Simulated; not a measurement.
# Nudged elastic band of CH₉BN₂ (part 2 of 2)

The same run, continued: CH₉BN₂; RKS B3LYP/6-31G*. It belongs to a series of runs on one base structure; here: band between the two ends.

Geometry of the input (Å):
```
B  -0.0236  -0.5129  -0.2720
H  -0.0767  -1.0727  0.7896
C  1.3610  -0.1822  -0.9528
H  1.9571  -1.0966  -1.0799
H  1.2808  0.3050  -1.9334
H  1.9595  0.4720  -0.3027
N  -1.2450  -0.1647  -0.8641
H  -2.1433  -0.3846  -0.4559
H  -1.3158  0.2919  -1.7652
N  -0.4660  2.5936  1.4075
H  -0.8503  1.9374  0.7267
H  0.4401  2.8808  1.0384
H  -0.2626  2.0410  2.2404
```

The program's output, continued
```
NEB iter  39: max|band force component| = 3.179e-1 eV/Å  barrier→ = 1.7739 eV  barrier← = 2.3657 eV  CI = image 4  Δτ_max = 0.0904 Å  (119 SCF iters)
NEB iter  40: max|band force component| = 1.085e-1 eV/Å  barrier→ = 1.7529 eV  barrier← = 2.3448 eV  CI = image 4  Δτ_max = 0.0260 Å  (116 SCF iters)
NEB iter  41: max|band force component| = 7.775e-2 eV/Å  barrier→ = 1.7521 eV  barrier← = 2.3439 eV  CI = image 4  Δτ_max = 0.0112 Å  (114 SCF iters)
NEB iter  42: max|band force component| = 3.739e-2 eV/Å  barrier→ = 1.7514 eV  barrier← = 2.3432 eV  CI = image 4  Δτ_max = 0.0117 Å  (106 SCF iters)
the calculation of the forces begins
reference -4842.00612121 eV, -177.9404429247 hartree; 17, 17 occupied and 61, 61 virtual orbitals, 953 factors
953 factors; integrals over basis functions are off by at most 7.6e-4 eV
mean field evaluation 1440: about -4839.7049 eV, gradient 1.3e-3 eV
mean field -4839.70487978 eV, -177.8558738622 hartree, gradient 8.5e-6 eV, S^2 0.000000; 1 other end points of the search recorded, 0 dependent functions left out
the calculation of the forces begins
reference -4839.70508370 eV, -177.8558813561 hartree; 17, 17 occupied and 61, 61 virtual orbitals, 953 factors
NEB iter  43: max|band force component| = 2.210e-2 eV/Å  barrier→ = 1.7510 eV  barrier← = 2.3429 eV  CI = image 4  Δτ_max = 0.0000 Å  (228 SCF iters)
```

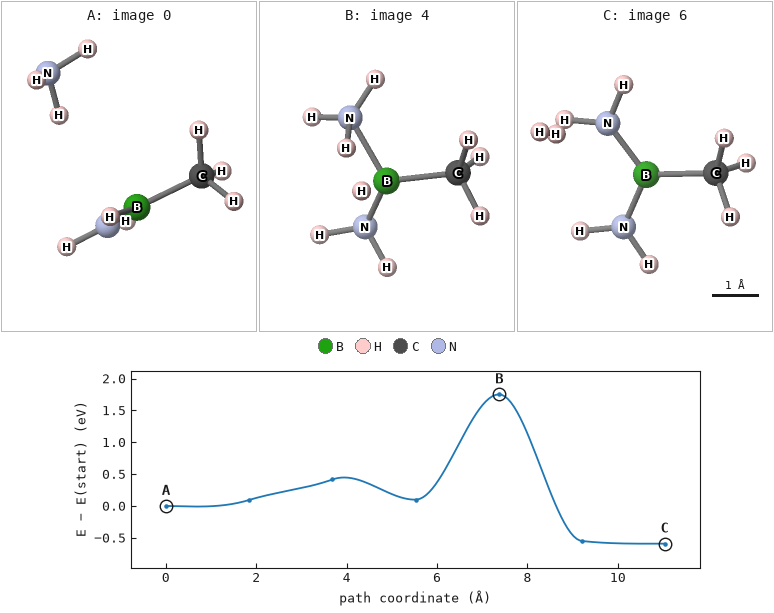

Images of the last band (counted from 0; ball-and-stick, seen at a tilt) above the energy along the path; the line is a cubic interpolation that uses the forces. The highest image is number 4, 1.751 eV above the start and 2.343 eV above the end (the climbing image); the end lies 0.592 eV below the start. The path is 11.03 Å long. The band converged in 43 iterations.

```
Total energy: -4839.70508370 eV, -177.8558813561 hartree
Atom 0 at    -0.118041     0.424006    -0.076714 Å, force     0.022081     0.014184    -0.003471 eV/Å
Atom 1 at    -0.141637    -0.185226     1.292588 Å, force    -0.002388     0.004935    -0.002138 eV/Å
Atom 2 at     1.301316    -0.008706    -0.658432 Å, force    -0.010330    -0.013088     0.008993 eV/Å
Atom 3 at     1.341102    -1.078901    -0.898220 Å, force     0.002801     0.003694    -0.000678 eV/Å
Atom 4 at     1.508820     0.540628    -1.588241 Å, force    -0.002438     0.003284    -0.001878 eV/Å
Atom 5 at     2.126889     0.192166     0.036237 Å, force    -0.001941     0.002829    -0.002762 eV/Å
Atom 6 at    -1.323376     0.118338    -0.833083 Å, force     0.001519     0.005529     0.000265 eV/Å
Atom 7 at    -1.350072    -0.799161    -1.264033 Å, force    -0.002190    -0.002834     0.002994 eV/Å
Atom 8 at    -2.223410     0.307330    -0.405167 Å, force     0.000143    -0.003103     0.005478 eV/Å
Atom 9 at    -0.116807     1.873796     0.597727 Å, force    -0.001237     0.005596     0.001058 eV/Å
Atom 10 at    -0.988213     2.394873     0.562385 Å, force    -0.002383     0.004513    -0.011191 eV/Å
Atom 11 at     0.680222     2.473042     0.403393 Å, force     0.001847     0.002760    -0.001563 eV/Å
Atom 12 at    -0.081693     0.855815     1.408164 Å, force    -0.005484    -0.028299     0.004893 eV/Å
Dipole moment:    -0.181577     0.295930     0.090232 e Å
this run last wrote the band of iteration 43 to [file]
```

The last band as extended XYZ (Å, eV, eV/Å)
```
13
Properties=species:S:1:pos:R:3:forces:R:3 image=0 energy=-4841.45592
B    -0.0236   -0.5129   -0.2720   -0.0111   0.0103  -0.0041
H    -0.0767   -1.0727    0.7896   -0.0024  -0.0013  -0.0026
C     1.3610   -0.1822   -0.9528    0.0089  -0.0011  -0.0054
H     1.9571   -1.0966   -1.0799   -0.0039   0.0071   0.0001
H     1.2808    0.3050   -1.9334   -0.0023  -0.0033   0.0084
H     1.9595    0.4720   -0.3027   -0.0041  -0.0060  -0.0037
N    -1.2450   -0.1647   -0.8641    0.0207  -0.0024   0.0040
H    -2.1433   -0.3846   -0.4559   -0.0041  -0.0002   0.0001
H    -1.3158    0.2919   -1.7652   -0.0008  -0.0030   0.0045
N    -0.4660    2.5936    1.4075    0.0020  -0.0267   0.0023
H    -0.8503    1.9374    0.7267    0.0169   0.0198   0.0211
H     0.4401    2.8808    1.0384   -0.0106  -0.0041  -0.0024
H    -0.2626    2.0410    2.2404   -0.0093   0.0108  -0.0222
13
Properties=species:S:1:pos:R:3:forces:R:3 image=1 energy=-4841.36201
B    -0.0187   -0.3435   -0.0846    0.0072  -0.0833  -0.0534
H     0.0323   -0.8617    0.9985   -0.0195  -0.0627  -0.0368
C     1.2961    0.0647   -0.8576    0.0107  -0.0089  -0.0151
H     1.6754   -0.8532   -1.3330    0.0657   0.0108  -0.0220
H     1.1491    0.7981   -1.6612   -0.0065   0.0004  -0.0038
H     2.1029    0.4207   -0.2071   -0.0172   0.0247   0.0120
N    -1.2824   -0.2345   -0.6801    0.0268  -0.0178  -0.0506
H    -2.1141   -0.6478   -0.2901   -0.1428   0.0482   0.1540
H    -1.4506    0.2171   -1.5690    0.0623  -0.0795  -0.1111
N    -0.2287    2.4090    1.1861   -0.0071   0.1379   0.0721
H    -0.4504    2.3772    0.1930    0.0043   0.0101   0.0224
H     0.7255    2.0620    1.2678    0.0044   0.0169   0.0183
H    -0.8213    1.6999    1.6138    0.0117   0.0032   0.0141
13
Properties=species:S:1:pos:R:3:forces:R:3 image=2 energy=-4841.04024
B    -0.0547    0.1194    0.1990    0.0087  -0.0539  -0.0232
H     0.1446   -0.5139    1.2242    0.0224  -0.0446  -0.0177
C     1.2274    0.0812   -0.7924    0.0049   0.0036  -0.0186
H     1.3129   -0.9342   -1.2056    0.0354   0.0177  -0.0289
H     1.1646    0.7610   -1.6589   -0.0199   0.0122  -0.0104
H     2.1883    0.2773   -0.2891   -0.0078   0.0243  -0.0126
N    -1.4455   -0.1459   -0.3844    0.0120  -0.0458   0.0026
H    -1.3694   -0.9133   -1.0559   -0.1139  -0.0675   0.1873
H    -1.7856    0.6280   -0.9578    0.0861   0.0907  -0.1688
N    -0.1716    1.6831    0.7787   -0.0133   0.0749   0.0458
H    -0.4675    2.3363    0.0492    0.0313   0.0117   0.0055
H     0.7283    2.0036    1.1357   -0.0108  -0.0158   0.0511
H    -0.8567    1.7254    1.5339   -0.0349  -0.0076  -0.0120
13
Properties=species:S:1:pos:R:3:forces:R:3 image=3 energy=-4841.35687
B    -0.1195    0.1420    0.1460    0.0032  -0.0016   0.0092
H    -0.1681   -0.4576    1.2053    0.0047  -0.0077  -0.0024
C     1.2472   -0.0495   -0.6912   -0.0025  -0.0017  -0.0034
H     1.3397   -1.0919   -1.0261    0.0009   0.0017  -0.0032
H     1.2942    0.5742   -1.5994   -0.0077   0.0005   0.0017
H     2.1550    0.1641   -0.1074    0.0017  -0.0005  -0.0034
N    -1.3874    0.1249   -0.6563   -0.0068   0.0026  -0.0030
H    -1.2693   -0.1631   -1.6227    0.0001   0.0110  -0.0031
H    -2.1451   -0.4211   -0.2615    0.0039  -0.0169   0.0024
N    -0.0623    1.8165    0.7217   -0.0070   0.0176   0.0158
H    -0.6296    2.3383    0.0519    0.0175  -0.0114  -0.0189
H     0.8679    2.2326    0.7817    0.0006  -0.0137   0.0066
H    -0.5077    1.8986    1.6348   -0.0087   0.0200   0.0018
13
Properties=species:S:1:pos:R:3:forces:R:3 image=4 energy=-4839.70488
B    -0.1180    0.4240   -0.0767    0.0221   0.0142  -0.0035
H    -0.1416   -0.1852    1.2926   -0.0024   0.0049  -0.0021
C     1.3013   -0.0087   -0.6584   -0.0103  -0.0131   0.0090
H     1.3411   -1.0789   -0.8982    0.0028   0.0037  -0.0007
H     1.5088    0.5406   -1.5882   -0.0024   0.0033  -0.0019
H     2.1269    0.1922    0.0362   -0.0019   0.0028  -0.0028
N    -1.3234    0.1183   -0.8331    0.0015   0.0055   0.0003
H    -1.3501   -0.7992   -1.2640   -0.0022  -0.0028   0.0030
H    -2.2234    0.3073   -0.4052    0.0001  -0.0031   0.0055
N    -0.1168    1.8738    0.5977   -0.0012   0.0056   0.0011
H    -0.9882    2.3949    0.5624   -0.0024   0.0045  -0.0112
H     0.6802    2.4730    0.4034    0.0018   0.0028  -0.0016
H    -0.0817    0.8558    1.4082   -0.0055  -0.0283   0.0049
13
Properties=species:S:1:pos:R:3:forces:R:3 image=5 energy=-4842.00590
B    -0.1132    0.7112   -0.5181    0.0020   0.0156  -0.0227
H    -0.0980   -0.2392    2.6088    0.0018  -0.0057   0.0727
C     1.3095    0.0779   -0.8511    0.0010   0.0054  -0.0123
H     1.2692   -1.0096   -0.9890   -0.0066   0.0035  -0.0062
H     1.7184    0.5032   -1.7778    0.0104  -0.0029  -0.0124
H     2.0450    0.2772   -0.0612   -0.0043   0.0034  -0.0076
N    -1.3037    0.0263   -0.8819    0.0021  -0.0005  -0.0049
H    -1.2884   -0.8915   -1.2985    0.0000  -0.0024  -0.0030
H    -2.2362    0.3567   -0.6783   -0.0013   0.0052  -0.0150
N    -0.1813    1.9745    0.1398   -0.0046   0.0039  -0.0240
H    -1.0401    2.4650    0.3455   -0.0001   0.0048  -0.0087
H     0.6445    2.5017    0.3786    0.0003   0.0005   0.0012
H    -0.1107    0.3546    2.1597   -0.0008  -0.0307   0.0427
13
Properties=species:S:1:pos:R:3:forces:R:3 image=6 energy=-4842.04776
B    -0.1021    0.6067   -0.6423    0.0023  -0.0015  -0.0010
H    -0.1557    0.4548    3.5811    0.0008   0.0010  -0.0064
C     1.3337    0.0815   -1.0893    0.0009  -0.0040  -0.0030
H     1.3612   -1.0116   -1.1863   -0.0004   0.0055  -0.0004
H     1.6115    0.4906   -2.0709   -0.0007  -0.0002   0.0046
H     2.1277    0.3653   -0.3878   -0.0019  -0.0009  -0.0012
N    -1.2728    0.0239   -1.2008   -0.0049   0.0002   0.0015
H    -1.2344   -0.7507   -1.8450    0.0027  -0.0001   0.0003
H    -2.2153    0.3070   -0.9737    0.0017   0.0001   0.0002
N    -0.2062    1.6680    0.3039    0.0013  -0.0043  -0.0052
H    -1.0755    2.1082    0.5710    0.0039   0.0020   0.0024
H     0.6068    2.1451    0.6621   -0.0040   0.0029   0.0019
H    -0.1636    0.6191    2.8546   -0.0016  -0.0008   0.0065
```

Cost: the B3LYP/6-31G* path search behind this (13 atoms in its input) took 6.6 min of wall time on one thread of Intel Xeon 6975P-C (Granite Rapids), with a peak memory of 0.18 GiB. Command: `dft run input.yaml --threads 1 --pin off --max-ram 2048MiB --backend cpu --events-out ev --progress --plain --runs-dir out`. The host was shared, so the time is rough. The program was a development build.
